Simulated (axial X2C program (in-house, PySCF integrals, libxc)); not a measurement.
Relativistic diatomic calculation for AtMo

- system: AtMo, single determinant with Ω = 5/2.
- method: PBE0, two-component X2C with atomic mean-field Coulomb and Gaunt terms, At dyall-v2z, Mo dyall-v2z (cores contracted) (axial X2C program (in-house, PySCF integrals, libxc))

**Input**
```
{"zs": [85, 42], "q": 0, "bas": ["dyall-v2z", "dyall-v2z"], "levels": ["PBE0", "HF", "B97-3", "PBE"], "cc": false, "r0": 2.85, "npts": 10, "nst": 2, "ntry": 6}
```

The line is the task of a batch: nuclear charges, charge, bases, the levels to run, a first guess of the distance and further settings. This report covers PBE0 with spin-orbit coupling. The log is that of the reference distance 2.777 Å, started from orbitals converged before.

Hardware: 1 thread of Arm Neoverse N1, 98 GiB of memory available, shared host.

Launched within a batch (the task file carries these settings):
```bash
python <driver script> task.json out
```

**Log**
```
two-component X2C + atomic mean field  PBE0
basis functions 214  fitting functions 1281  grid points 5804
iter        total energy     max residual
   1     -26931.238369777     5.20e-06
   2     -26931.238369779     5.91e-06
   3     -26931.238369781     2.20e-06
converged
one-electron -38150.30014451  Coulomb 11109.34355927  exact exchange -134.36461866  xc functional -411.33719622  nuclear repulsion 680.28903240  atomic mean-field constant -24.86900207
```

**The points of the curve**

| R (Å) | E (hartree) | dipole (D; origin at the first atom, positive when the second is positive) | highest filled (eV) | lowest empty (eV) |
| --- | --- | --- | --- | --- |
| 2.416 | −26931.211148 | 2.83 | −5.12 | −2.24 |
| 2.527 | −26931.227553 | 3.18 | −5.21 | −2.42 |
| 2.610 | −26931.234252 | 3.44 | −5.27 | −2.55 |
| 2.694 | −26931.237548 | 3.71 | −5.32 | −2.67 |
| 2.777 | −26931.238370 | 3.95 | −5.36 | −2.78 |
| 2.874 | −26931.237125 | 4.23 | −5.38 | −2.91 |
| 2.971 | −26931.234275 | 4.47 | −5.40 | −3.03 |
| 3.096 | −26931.229194 | 4.74 | −5.41 | −3.17 |
| 3.249 | −26931.221960 | 4.97 | −5.42 | −3.32 |
| 3.471 | −26931.211242 | 5.10 | −5.46 | −3.49 |

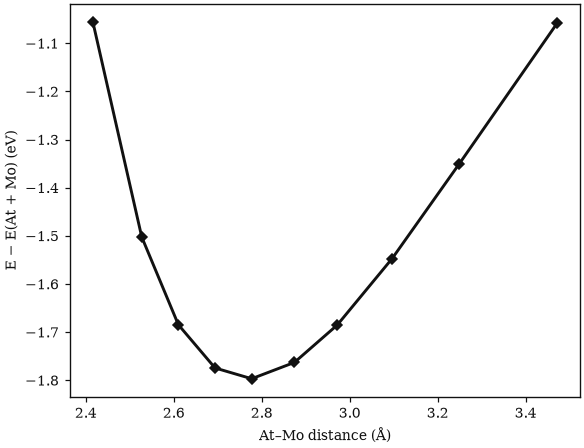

Figure 1. Energy at 10 bond lengths, for one set of occupations held fixed; the line joins the points. A polynomial of degree 6 through 9 points gives rₑ = 2.769 Å, ωₑ = 170.4 cm⁻¹, ωₑxₑ = 0.44 cm⁻¹ and Bₑ = 0.03292 cm⁻¹. The minimum lies 1.80 eV below At + Mo, each computed as one determinant at the same level.

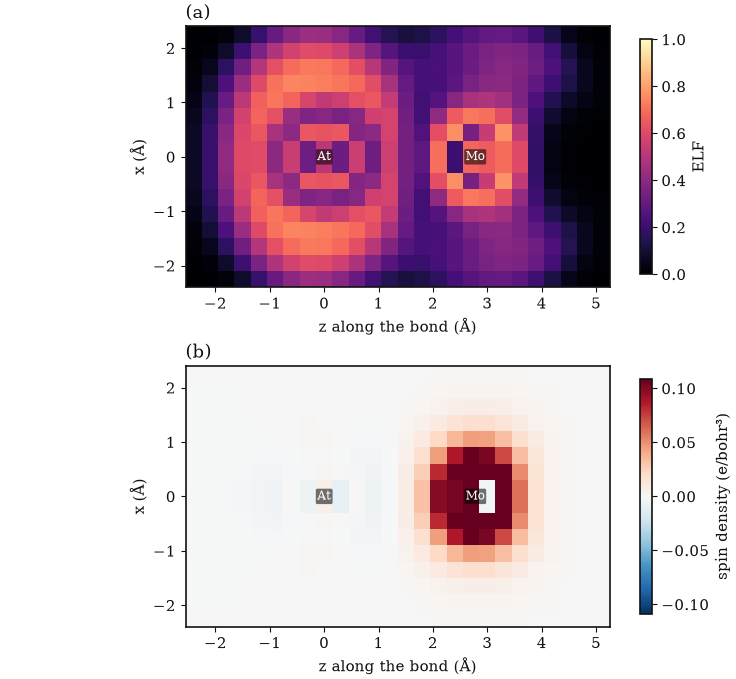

Figure 2. (a) electron localisation function; (b) spin density, in a plane that holds the axis, at 2.78 Å, on points 0.3 Å apart (one half computed, the other mirrored); the structure near the nuclei is finer than these points.

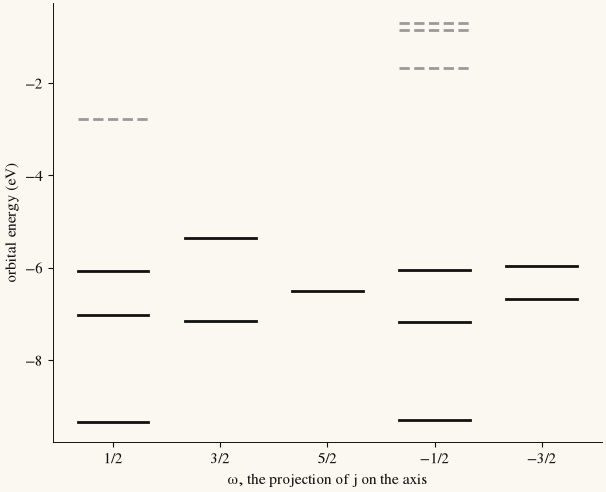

Figure 3. Orbital energies near the frontier at 2.78 Å, filled (solid) and empty (dashed). The highest filled spinor (3/2; 64 % At p, 25 % Mo d) lies at −5.36 eV, the lowest empty one (1/2; 34 % Mo s, 31 % Mo p) at −2.78 eV.

**Key numbers**

- outcome: converged
- bond length rₑ: 2.769 Å
- ωₑ: 170.4 cm⁻¹
- energy at the minimum: −26931.23838 hartree
- depth below the fragments: 1.80 eV
- wall time: 24 s
